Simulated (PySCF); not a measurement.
# HF (triplet): the SCF solver's settings, part 2 of 2

PySCF 2.14.0; each run moves one setting of the base script, with the edits that it forces.

### 5 Damping 0.8

Variant 3 changes damping: none → 0.8.

Contents of input.py:

```python
from pyscf import gto, scf, tdscf

mol = gto.M(
    atom='H 0 0 0; F 0 0 0.888',
    basis='jorge-dzp',
    charge=0,
    spin=2,
    verbose=4,
)
mf = scf.UHF(mol)
mf.damp = 0.8
mf.diis_start_cycle = 8
mf.kernel()
td = tdscf.TDA(mf)
td.nstates = 5
td.kernel()
td.analyze()
mf.dip_moment()
print('orbital energies (hartree):', [e[max(0, n-3):n+3].round(4) for e, n in zip(mf.mo_energy, mol.nelec)])
```

On the command line:

```console
> OMP_NUM_THREADS=1 python input.py
```

Log:

```text
PySCF version 2.14.0

[INPUT] verbose = 4
[INPUT] num. atoms = 2
[INPUT] num. electrons = 10
[INPUT] charge = 0
[INPUT] spin (= nelec alpha-beta = 2S) = 2
[INPUT] symmetry False subgroup None
[INPUT] Mole.unit = angstrom
[INPUT] Symbol           X                Y                Z      unit          X                Y                Z       unit  Magmom
[INPUT]  1 H      0.000000000000   0.000000000000   0.000000000000 AA    0.000000000000   0.000000000000   0.000000000000 Bohr   0.0
[INPUT]  2 F      0.000000000000   0.000000000000   0.888000000000 AA    0.000000000000   0.000000000000   1.678076798614 Bohr   0.0

nuclear repulsion = 5.36328254310811
number of shells = 10
number of NR pGTOs = 36
number of NR cGTOs = 20
basis = jorge-dzp
ecp = {}

******** <class 'pyscf.scf.uhf.UHF'> ********
method = UHF
initial guess = minao
damping factor = 0.8
level_shift factor = 0
DIIS = <class 'pyscf.scf.diis.CDIIS'>
diis_start_cycle = 8
diis_space = 8
diis_damp = 0
SCF conv_tol = 1e-09
SCF conv_tol_grad = None
SCF max_cycles = 50
direct_scf = True
direct_scf_tol = 1e-13
number electrons alpha = 6  beta = 4
Set gradient conv threshold to 3.16228e-05
init E= -99.8874235207404
[... the frontier-level lines of each cycle are left out ...]

cycle= 1 E= -99.655769337401  delta_E= 0.232  |g|= 0.31  |ddm|= 2.08

cycle= 2 E= -99.672855396986  delta_E= -0.0171  |g|= 0.229  |ddm|= 0.0944

cycle= 3 E= -99.6818663950489  delta_E= -0.00901  |g|= 0.174  |ddm|= 0.0669

cycle= 4 E= -99.6868483910484  delta_E= -0.00498  |g|= 0.135  |ddm|= 0.0488

cycle= 5 E= -99.6897217992668  delta_E= -0.00287  |g|= 0.106  |ddm|= 0.0364

cycle= 6 E= -99.6914438509433  delta_E= -0.00172  |g|= 0.0853  |ddm|= 0.0277

cycle= 7 E= -99.6925123592907  delta_E= -0.00107  |g|= 0.0694  |ddm|= 0.0215
cycle= 8 E= -99.6944818411386  delta_E= -0.00197  |g|= 0.0222  |ddm|= 0.0813
cycle= 9 E= -99.6946587981153  delta_E= -0.000177  |g|= 0.00684  |ddm|= 0.0177
cycle= 10 E= -99.6946831478463  delta_E= -2.43e-05  |g|= 0.00283  |ddm|= 0.00803
cycle= 11 E= -99.6946886181295  delta_E= -5.47e-06  |g|= 0.00059  |ddm|= 0.00411
cycle= 12 E= -99.6946889588329  delta_E= -3.41e-07  |g|= 9.72e-05  |ddm|= 0.00132
cycle= 13 E= -99.6946889679927  delta_E= -9.16e-09  |g|= 2.37e-05  |ddm|= 0.000168
cycle= 14 E= -99.6946889685127  delta_E= -5.2e-10  |g|= 5.03e-06  |ddm|= 3.79e-05
Extra cycle  E= -99.6946889685328  delta_E= -2.02e-11  |g|= 2.37e-06  |ddm|= 7.58e-06
converged SCF energy = -99.6946889685328  <S^2> = 2.0031755  2S+1 = 3.0021163

******** <class 'pyscf.tdscf.uhf.TDA'> for <class 'pyscf.scf.uhf.UHF'> ********
nstates = 5
deg_eia_thresh = 1.000e-03
wfnsym = None
conv_tol = 1e-05
eigh lindep = 1e-12
eigh level_shift = 0
eigh max_cycle = 100

Excitation energies (eV)
[ 0.20253291  4.02657684 14.12126233 18.0052723  18.37307213]

** Excitation energies and oscillator strengths **
Excited State   1:      0.20253 eV   6121.68 nm  f=0.0000
       4b ->    5b     -0.98235
       4b ->   10b      0.18465
Excited State   2:      4.02658 eV    307.91 nm  f=0.0008
       3b ->    5b     -0.98453
       3b ->   10b      0.17150
Excited State   3:     14.12126 eV     87.80 nm  f=0.0110
       6a ->    7a      0.98138
       6a ->   10a     -0.16254
Excited State   4:     18.00527 eV     68.86 nm  f=0.2020
       6a ->    8a      0.98505
       2b ->    5b     -0.14829
Excited State   5:     18.37307 eV     67.48 nm  f=0.0205
       4b ->    6b     -0.97506
       4b ->    7b     -0.20532

** Transition electric dipole moments (AU) **
state          X           Y           Z        Dip. S.      Osc.
  1         0.0000      0.0000     -0.0000      0.0000      0.0000
  2        -0.0288     -0.0873     -0.0000      0.0084      0.0008
  3         0.0000     -0.0000     -0.1781      0.0317      0.0110
  4         0.2119      0.6426     -0.0000      0.4579      0.2020
  5        -0.2028      0.0669      0.0000      0.0456      0.0205

** Transition velocity dipole moments (imaginary part, AU) **
state          X           Y           Z        Dip. S.      Osc.
  1        -0.0000      0.0000      0.0000      0.0000      0.0000
  2         0.0013      0.0039      0.0000      0.0000      0.0001
  3         0.0000     -0.0000     -0.2970      0.0882      0.1133
  4        -0.0287     -0.0871     -0.0000      0.0084      0.0085
  5        -0.1629      0.0537     -0.0000      0.0294      0.0291

** Transition magnetic dipole moments (imaginary part, AU) **
state          X           Y           Z
  1        -0.0000      0.0000      1.0012
  2        -0.9317      0.3073      0.0000
  3        -0.0000      0.0000     -0.0000
  4        -0.3714      0.1225     -0.0000
  5        -0.0147     -0.0447     -0.0000
Dipole moment(X, Y, Z, Debye):  0.00000,  0.00000,  2.16744
orbital energies (hartree): [array([-1.0298, -0.9162, -0.1902,  0.6892,  0.7897,  0.8431]), array([-1.6995, -0.9595, -0.8498, -0.0825,  0.1966,  0.8011])]
```

Wall time 1.2 s (1 thread of Intel Xeon Platinum 8488C, shared host).

Result: E(SCF) = -99.694689 Eh (no change), 14 cycles, ⟨S²⟩ = 2.003, μ = 2.17 D, excitations 0.20, 4.03, 14.12, 18.01, 18.37 eV.

The script also starts DIIS later, which adds to the count of cycles.

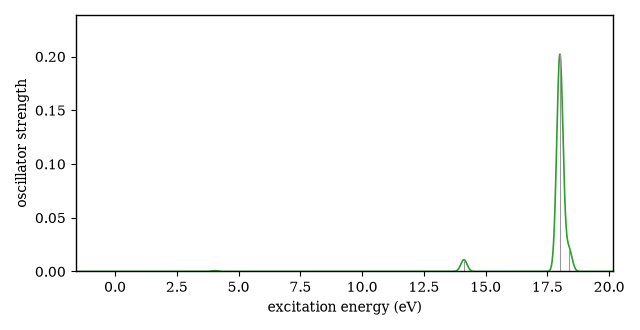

The absorption lines that the run found. Lines are broadened to a width of 0.30 eV (Gaussian).

### 6 Convergence threshold 1e-13 hartree

Variant 4 changes convergence threshold: default → 1e-13 hartree.

Contents of input.py:

```python
from pyscf import gto, scf, tdscf

mol = gto.M(
    atom='H 0 0 0; F 0 0 0.888',
    basis='jorge-dzp',
    charge=0,
    spin=2,
    verbose=4,
)
mf = scf.UHF(mol)
mf.conv_tol = 1e-13
mf.kernel()
td = tdscf.TDA(mf)
td.nstates = 5
td.kernel()
td.analyze()
mf.dip_moment()
print('orbital energies (hartree):', [e[max(0, n-3):n+3].round(4) for e, n in zip(mf.mo_energy, mol.nelec)])
```

On the command line:

```console
> OMP_NUM_THREADS=1 python input.py
```

Log:

```text
PySCF version 2.14.0

[INPUT] verbose = 4
[INPUT] num. atoms = 2
[INPUT] num. electrons = 10
[INPUT] charge = 0
[INPUT] spin (= nelec alpha-beta = 2S) = 2
[INPUT] symmetry False subgroup None
[INPUT] Mole.unit = angstrom
[INPUT] Symbol           X                Y                Z      unit          X                Y                Z       unit  Magmom
[INPUT]  1 H      0.000000000000   0.000000000000   0.000000000000 AA    0.000000000000   0.000000000000   0.000000000000 Bohr   0.0
[INPUT]  2 F      0.000000000000   0.000000000000   0.888000000000 AA    0.000000000000   0.000000000000   1.678076798614 Bohr   0.0

nuclear repulsion = 5.36328254310811
number of shells = 10
number of NR pGTOs = 36
number of NR cGTOs = 20
basis = jorge-dzp
ecp = {}

******** <class 'pyscf.scf.uhf.UHF'> ********
method = UHF
initial guess = minao
damping factor = 0
level_shift factor = 0
DIIS = <class 'pyscf.scf.diis.CDIIS'>
diis_start_cycle = 1
diis_space = 8
diis_damp = 0
SCF conv_tol = 1e-13
SCF conv_tol_grad = None
SCF max_cycles = 50
direct_scf = True
direct_scf_tol = 1e-13
number electrons alpha = 6  beta = 4
Set gradient conv threshold to 3.16228e-07
init E= -99.8874235207404
[... the frontier-level lines of each cycle are left out ...]

cycle= 1 E= -99.655769337401  delta_E= 0.232  |g|= 0.31  |ddm|= 2.08
cycle= 2 E= -99.6906207124964  delta_E= -0.0349  |g|= 0.117  |ddm|= 0.398
cycle= 3 E= -99.6944442965248  delta_E= -0.00382  |g|= 0.0192  |ddm|= 0.0779
cycle= 4 E= -99.6946686221047  delta_E= -0.000224  |g|= 0.00461  |ddm|= 0.0255
cycle= 5 E= -99.6946870826547  delta_E= -1.85e-05  |g|= 0.00134  |ddm|= 0.00846
cycle= 6 E= -99.694688891359  delta_E= -1.81e-06  |g|= 0.000271  |ddm|= 0.0032
cycle= 7 E= -99.6946889657092  delta_E= -7.44e-08  |g|= 5.49e-05  |ddm|= 0.000594
cycle= 8 E= -99.6946889684037  delta_E= -2.69e-09  |g|= 1.14e-05  |ddm|= 8.61e-05
cycle= 9 E= -99.6946889685318  delta_E= -1.28e-10  |g|= 2.48e-06  |ddm|= 2.58e-05
cycle= 10 E= -99.694688968539  delta_E= -7.19e-12  |g|= 4.44e-07  |ddm|= 6.77e-06
cycle= 11 E= -99.6946889685392  delta_E= -2.27e-13  |g|= 6.32e-08  |ddm|= 1.19e-06
cycle= 12 E= -99.6946889685392  delta_E=    0  |g|= 7.02e-09  |ddm|= 1.62e-07
Extra cycle  E= -99.6946889685392  delta_E= 2.84e-14  |g|= 2.78e-09  |ddm|= 1.31e-08
converged SCF energy = -99.6946889685392  <S^2> = 2.0031756  2S+1 = 3.0021163

******** <class 'pyscf.tdscf.uhf.TDA'> for <class 'pyscf.scf.uhf.UHF'> ********
nstates = 5
deg_eia_thresh = 1.000e-03
wfnsym = None
conv_tol = 1e-05
eigh lindep = 1e-12
eigh level_shift = 0
eigh max_cycle = 100

Excitation energies (eV)
[ 0.20254262  4.02657722 14.12127814 18.00526449 18.37308597]

** Excitation energies and oscillator strengths **
Excited State   1:      0.20254 eV   6121.39 nm  f=0.0000
       4b ->    5b     -0.98235
       4b ->   10b      0.18465
Excited State   2:      4.02658 eV    307.91 nm  f=0.0008
       3b ->    5b     -0.98453
       3b ->   10b      0.17150
Excited State   3:     14.12128 eV     87.80 nm  f=0.0110
       6a ->    7a      0.98138
       6a ->   10a     -0.16254
Excited State   4:     18.00526 eV     68.86 nm  f=0.2020
       6a ->    8a     -0.98505
       2b ->    5b      0.14829
Excited State   5:     18.37309 eV     67.48 nm  f=0.0205
       4b ->    6b     -0.97506
       4b ->    7b     -0.20532

** Transition electric dipole moments (AU) **
state          X           Y           Z        Dip. S.      Osc.
  1         0.0000      0.0000     -0.0000      0.0000      0.0000
  2        -0.0288     -0.0873      0.0000      0.0084      0.0008
  3        -0.0000      0.0000     -0.1781      0.0317      0.0110
  4        -0.2119     -0.6426     -0.0000      0.4579      0.2020
  5        -0.2028      0.0669      0.0000      0.0456      0.0205

** Transition velocity dipole moments (imaginary part, AU) **
state          X           Y           Z        Dip. S.      Osc.
  1        -0.0000      0.0000      0.0000      0.0000      0.0000
  2         0.0013      0.0039      0.0000      0.0000      0.0001
  3         0.0000     -0.0000     -0.2970      0.0882      0.1133
  4         0.0287      0.0871     -0.0000      0.0084      0.0085
  5        -0.1629      0.0537     -0.0000      0.0294      0.0291

** Transition magnetic dipole moments (imaginary part, AU) **
state          X           Y           Z
  1         0.0000      0.0000      1.0012
  2        -0.9317      0.3073     -0.0000
  3         0.0000     -0.0000     -0.0000
  4         0.3714     -0.1225     -0.0000
  5        -0.0147     -0.0447     -0.0000
Dipole moment(X, Y, Z, Debye): -0.00000, -0.00000,  2.16744
orbital energies (hartree): [array([-1.0298, -0.9162, -0.1902,  0.6892,  0.7897,  0.8431]), array([-1.6995, -0.9595, -0.8498, -0.0825,  0.1966,  0.8011])]
```

Run time: 1.6 s. Hardware: 1 thread of Intel Xeon Platinum 8488C, shared host.

This run: E(SCF) = -99.694689 Eh (no change), 12 cycles, ⟨S²⟩ = 2.003, μ = 2.17 D, excitations 0.20, 4.03, 14.12, 18.01, 18.37 eV.

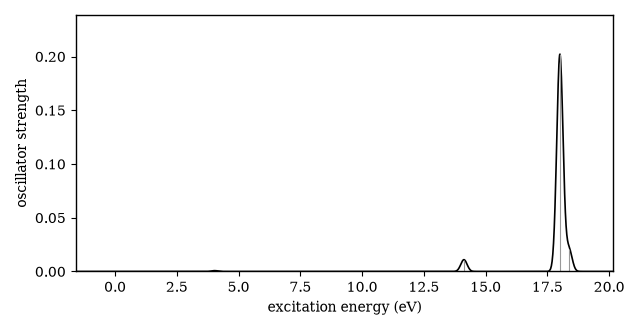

Spectrum from the printed roots. Lines are broadened to a width of 0.30 eV (Gaussian).

### 7 All runs together

The summary covers parts 1 to 2.

```
                                run  E(SCF) (hartree)  from base (eV)   cycles  gap, α spin (eV)  SCF dipole (D)              after the SCF
                               base        -99.694689               0        9             23.93            2.17  lowest root found 0.20 eV
             second-order solver on        -99.694689          0.0000  3 macro             23.93            2.17  lowest root found 0.20 eV
                   initial guess 1e        -99.694689          0.0000        9             23.93            2.17  lowest root found 0.20 eV
                        damping 0.8        -99.694689          0.0000       14             23.93            2.17  lowest root found 0.20 eV
convergence threshold 1e-13 hartree        -99.694689          0.0000       12             23.93            2.17  lowest root found 0.20 eV
```

Wall time on 1 thread of Intel Xeon Platinum 8488C, shared host, start-up included: base 1.7 s; second-order solver on 1.3 s; initial guess 1e 1.1 s; damping 0.8 1.2 s; convergence threshold 1e-13 hartree 1.6 s.

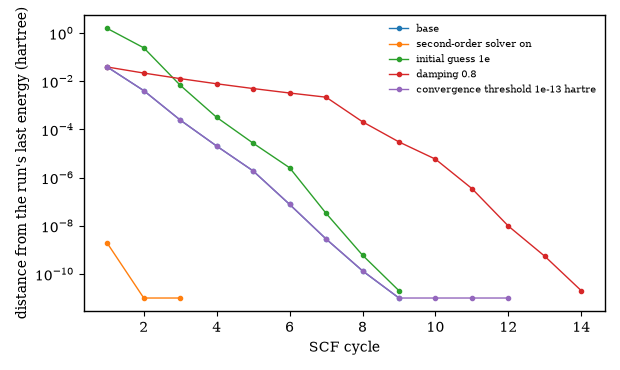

How each run approaches its own final energy.

**Reading.** With second-order solver on or initial guess 1e or damping 0.8 or convergence threshold 1e-13 hartree the SCF ends at the base energy. The base needs 9 cycles and the run with damping 0.8 needs 14.
